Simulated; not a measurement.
```xyz
3
charge 0, multiplicity 1
O    -0.2384    1.6412   -0.9820
N    -0.1045    0.5088   -0.6245
P     0.2120   -2.1681    0.2207
```

Geometry: a fixed input geometry, not necessarily a minimum.

Work out the structure from the coordinates.

It has 3 atoms: 1 phosphorus, 1 nitrogen and 1 oxygen (PNO). Judged by distances it falls into 2 fragments: NO, P. All atoms lie on one line.

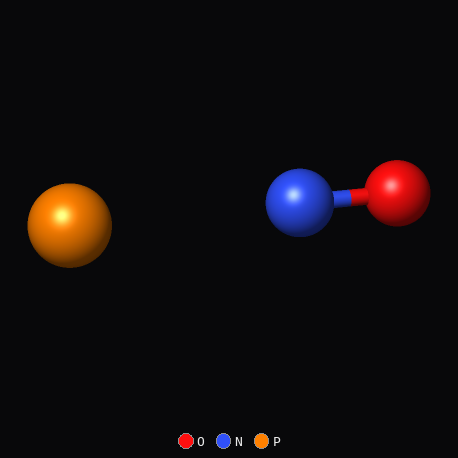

Source: calculation with the program.
